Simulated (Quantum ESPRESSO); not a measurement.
# Gap and tunnelling decay at a withheld lattice constant: Be2C, antifluorite type

Method. Quantum ESPRESSO 7.5 (pw.x, pwcond.x with ikind = 0), PBE, GBRV ultrasoft, cubic crystals. κ is the slowest decay along [001] at mid-gap among three points across the current.

| a (Å) | gap on the mesh (eV) | κ (1/Å) |
| --- | --- | --- |
| 4.070 | 1.248 | 0.179 |
| 4.330 | 1.173 | 0.181 |
| 4.460 | 1.131 | 0.179 |
| 4.590 | 1.088 | 0.176 |

To predict: What are gap and κ at a = 4.200 Å?

**Worked estimate.** A line through the rows at 4.070 and 4.330 Å gives a gap of 1.248 + 0.500 × (1.173 − 1.248) = 1.21 eV and κ = 0.180 1/Å. The two-band model κ = 0.5123 √(m* E_g/4) needs m* = 0.391 at 4.070 Å; with that mass and the new gap, κ = 0.176 1/Å.

What the calculation gave: The gap is 1.212 eV and κ = 0.180 1/Å. The line misses the gap by −0.001 eV and κ by +0.0 %; the two-band estimate misses κ by −2.1 %.

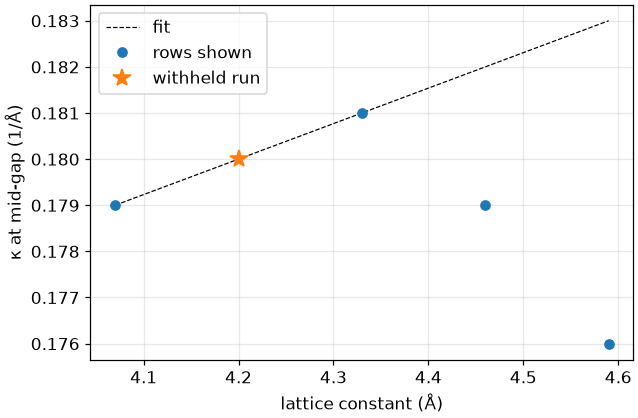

The rows shown, the fit and the withheld run.

**Limits.** The structure type is imposed. Local and semilocal gaps and decay constants are too small; no spin-orbit coupling. For an indirect gap m* is a fitting number alone.

Measured cost of this study's runs, whether or not they are used above (PBE, Be2C, 6 atoms), all on 2 MPI ranks of Intel Xeon 6975P-C (Granite Rapids), shared host:

| program | run | k-mesh | cutoff | runs | wall time |
| --- | --- | --- | --- | --- | --- |
| Quantum ESPRESSO's pw.x | SCF | 8×8×6 | 40 Ry | 5 | 5.1 to 7.3 s each |
| Quantum ESPRESSO's pwcond.x | complex bands | – | – | 5 | 19 to 25 s each |

Each time is that of one step. Some steps read the files of earlier runs, which need not all be listed here.
